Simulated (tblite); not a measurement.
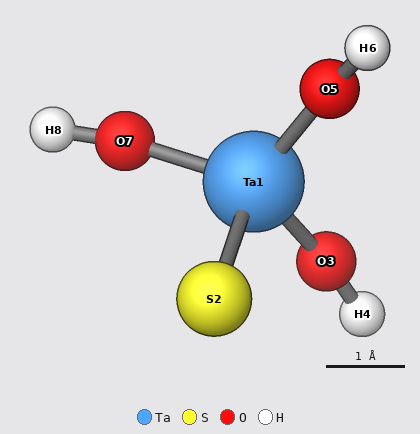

The structure (ball-and-stick view, seen at a tilt; atoms are numbered from 1 in the order of the input). Sticks mark near contacts. Bond lengths as drawn: H–O 0.96 Å, O–Ta 1.83 Å and S–Ta 2.26 Å.

Polarizability calculation of TaH3SO3

- system: TaH3SO3 (TaS(OH)3), SMILES [OH][Ta]([OH])([OH])=[S]
- method: GFN1-xTB, R-SCC (tblite 0.8.0)

The geometry comes from this level: GFN2-xTB.

## Input file (run.py)
```python
"""GFN1-xTB finite-field polarizability"""
import json
import numpy as np
from tblite.interface import Calculator
from tblite.library import ffi

symbols = ["Ta", "S", "O", "H", "O", "H", "O", "H"]
numbers = np.array([73, 16, 8, 1, 8, 1, 8, 1])
positions = np.array([  # bohr
    [-0.006104, -0.012000, -0.041461],
    [0.025266, -0.047961, 4.229320],
    [3.322705, 0.603730, -0.718587],
    [5.101864, 0.943181, -0.709120],
    [-2.168480, 2.602739, -0.672686],
    [-3.321439, 3.999454, -0.694607],
    [-1.165715, -3.194147, -0.709082],
    [-1.788078, -4.894995, -0.683760],
])

def dipole(field):
    calculator = Calculator("GFN1-xTB", numbers, positions, charge=0, uhf=0)
    calculator.set("verbosity", 0)
    calculator.set("accuracy", 0.1)
    calculator.add("electric-field", ffi.new("double[3]", list(field)))
    return calculator.singlepoint()

F = 0.0005  # field step, atomic units
res = dipole([0.0, 0.0, 0.0])
alpha = np.array([(dipole(F * v).get('dipole') - dipole(-F * v).get('dipole')) / (2 * F) for v in np.eye(3)])
print(f"E = {res.get('energy'):.8f} Eh")
print("polarizability tensor (bohr^3)")
for row in alpha:
    print("".join(f"{v:12.4f}" for v in row))
w = np.linalg.eigvalsh((alpha + alpha.T) / 2)
print("principal values", np.round(w, 3), " isotropic %.3f" % w.mean())
out = {k: np.asarray(res.get(k)).tolist() for k in ("energy", "gradient", "charges", "dipole", "orbital-energies", "orbital-occupations")}
out.update(symbols=symbols, positions=(positions * 0.529177210903).tolist(), alpha=alpha.tolist())
json.dump(out, open("results.json", "w"))
```

Machine: 1 thread of Intel Xeon @ 2.70GHz, 189 GiB of memory available, shared host.

Run as:
```bash
python run.py
```

## What the program printed
```
E = -21.51681060 Eh
polarizability tensor (bohr^3)
     45.5768      0.1245      0.3343
      0.1247     45.7702     -0.4917
      0.3295     -0.5148     84.0849
principal values [45.509 45.829 84.094]  isotropic 58.477
```

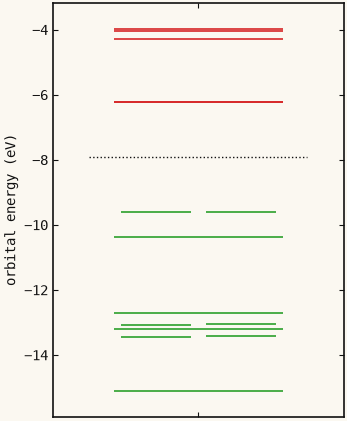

Orbital energies near the frontier; the dotted line parts filled from empty levels, and levels within 0.02 eV of each other stand side by side. Highest filled −9.60 eV, lowest empty −6.23 eV, 3.37 eV apart.

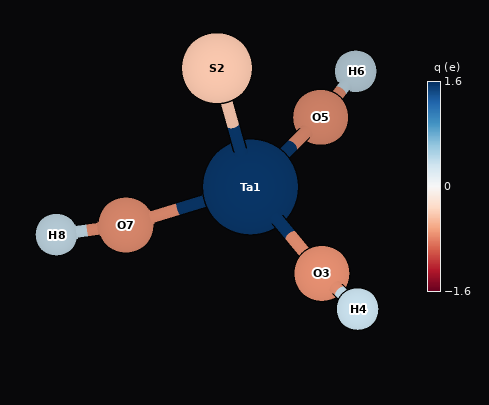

Mulliken charges, as the colour of each atom (ball-and-stick view, seen at a tilt; atoms are numbered from 1 in the order of the input). By element: Ta +1.54, S −0.43, O −0.72 and H +0.35 e.

## Results in brief

| quantity | value |
| --- | --- |
| outcome | converged |
| total energy | −21.516811 hartree |
| basis functions | 36 |
| largest force | 2.014 eV/Å |
| HOMO | −9.60 eV |
| LUMO | −6.23 eV |
| dipole moment | 5.51 D |
| peak memory | 0.068 GiB |

## Remarks

Settings chosen away from the usual ones: displacement.

The tblite run behind this (8 atoms in its input) took 0.26 s on one thread of Intel Xeon at 2.7 GHz. The machine was shared with other jobs.
